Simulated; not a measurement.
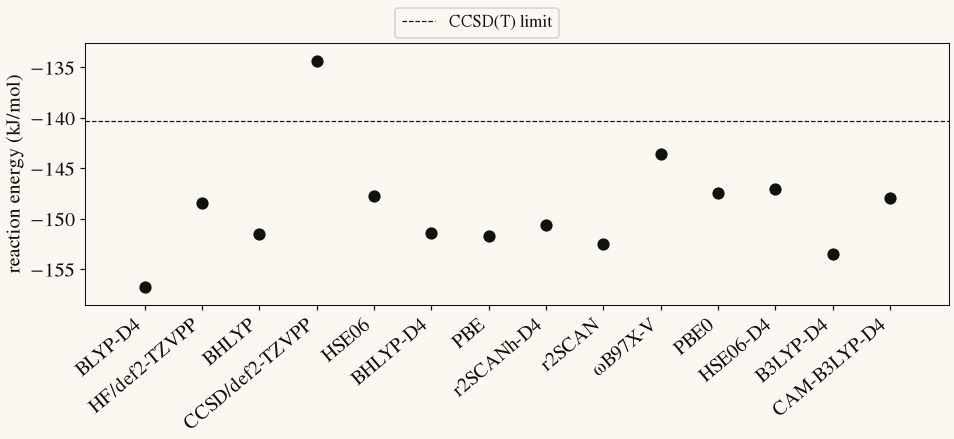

Electronic reaction energy of CH₃ClGe ([CH3][Ge][Cl]) [singlet] + HCl (Cl) → GeCl₂ ([Cl][Ge][Cl]) [singlet] + CH₄ (C) (SMILES in brackets) at several levels (functionals in def2-TZVPP unless a basis is named), isolated molecules at PBE0-D4 triple-zeta geometries, minima by their frequencies, no zero-point or thermal terms. The line is frozen-core CCSD(T) at the basis limit (MP2 extrapolated from triple and quadruple zeta, plus CCSD(T) less MP2 in a smaller set). No dispersion term is added to BHLYP, HSE06, PBE, r2SCAN and PBE0. The distance of CCSD/def2-TZVPP to the limit includes basis error. The limit lies 4.6 kJ/mol from CCSD(T)/def2-TZVPP, so the line itself is uncertain by a part of that.

> Which level comes closest to the line (CCSD(T) limit), and which misses most?

Closest ωB97X-V (−143.6 kJ/mol), against −140.3 kJ/mol; farthest BLYP-D4 (−156.7 kJ/mol).

> What range do the values span, the line included?

From −156.7 kJ/mol (BLYP-D4) to −134.4 kJ/mol (CCSD/def2-TZVPP).

Known limits of this run: no scalar relativity up to krypton; outer-core shells are correlated without core-valence functions, which makes the correlated values less sure.
